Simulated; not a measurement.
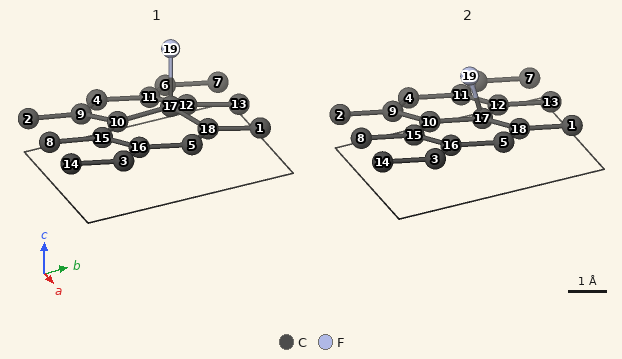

Two geometries of a slab of composition C18F, drawn at one scale. One is the start of a relaxation, the other its converged end. The picture is a ball-and-stick view of the cell of the calculation, outlined in the plane, without the vacuum (origin shifted), seen slightly off an axis.

Level of theory: DFT PBE, scalar-relativistic, plane waves, PAW. (plane-wave cutoff 420 eV; k-point mesh 2 × 2 × 1; occupations gaussian; smearing width 0.05 eV; collinear spin; atoms relaxed in a fixed cell; force threshold 0.03 eV/Å; at most 60 steps)

Q: Which one is relaxed?

A: Structure 1 is the relaxed one. It is F on graphene monolayer, set down by a guess. The run was meant to prepare an end point of a later path (adatom hop) calculation, from a guessed geometry; whether the relaxed structure still is that end point isn't judged here. After 6 accepted moves (7 points after the start) the energy has fallen by 3.941 eV per cell of the calculation. The largest force component goes from 13 to 0.019 eV/Å. The line search rejected the trial step at point 5 of the run, counted from 0. F19 moves most relative to the structure's centre: 0.80 Å at 35° to the normal (+c side). By element the largest moves are F 0.80 Å, C 0.33 Å. The lattice vectors keep their values. Near-neighbour distances that change, for instance: C10–F19 1.635 → 2.381 Å, C17–F19 1.343 → 1.572 Å, C10–C17 1.424 → 1.474 Å, C10–C15 1.424 → 1.415 Å. Among the angles between lasting bonds that change: C10–C17–F19 72.4° → 102.8°, C18–C17–F19 88.6° → 102.8°, C12–C17–F19 109.1° → 102.9°. The program noted that the starting moments weren't kept. The run may lie on a higher electronic state than the lowest, so the end point isn't shown to be the ground-state structure.

Limits of the set-up: the k-point mesh may be coarse for a cell with partly filled bands; the periodic images lie only 7.4 Å apart, so the values are limited by the cell's size.

The PBE relaxation behind this (19 atoms in its input) took 67 s on 2 threads of Intel Xeon Platinum 8488C (Sapphire Rapids), with a peak memory of 0.96 GiB. Launch command: `dft run input.yaml --threads 2 --pin off --max-ram 5120MiB --backend cpu --events-out ev --progress --plain --runs-dir out`. The host was shared with other jobs. The program was a development build.
